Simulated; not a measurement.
Input file:

```
crystal:
  periodic: [false, false, false]
  atoms:
    - {symbol: C, position_ang: [0.000000, 0.000000, -0.184247]}
    - {symbol: Si, position_ang: [0.000000, 0.000000, 1.459332]}
    - {symbol: H, position_ang: [0.000000, 0.000000, -1.275085]}
basis:
  gaussian:
    orbitals: def2-TZVPD
total_charge: -1
hamiltonian:
  xc: {name: PBE0}
output: {forces: true, orbitals: {seedname: orbitals}}
```

Command:

```sh
dft run input.yaml --threads 1 --pin off --max-ram 2610MiB --events-out events.jsonl --progress --plain --runs-dir runs
```

Geometry: PBE0-D3(BJ)/def2-SVPD.

Theory: isolated molecule in a Gaussian basis; Kohn-Sham density functional theory, functional PBE0.

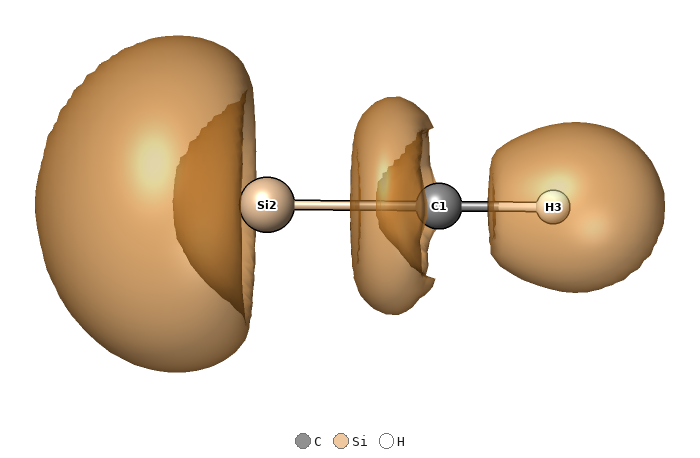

CHSi (charge −1). Isosurface of the ELF at 0.8 (orange), seen from one side. Core shells and regions of very low density are left out.

Where are the electrons localised?

At this value the surface marks out one region between bonded C–Si atoms (shared pairs), one region around a hydrogen nucleus and one lobe on Si, pointing away from the bonds (lone pairs).

Values along some short contacts:
C–Si (1.64 Å): the ELF peaks at about 0.85 between the atoms; a covalent bond. C–H (1.09 Å): the ELF climbs to about 1 towards the hydrogen, as it does in any bond to H; a covalent bond by its length.

Run time: the run behind this (3 atoms in its input) took 0.99 s of wall time on one thread of Intel Xeon Platinum 8375C (Ice Lake). The host was shared, so the time is rough. The program was a development build.
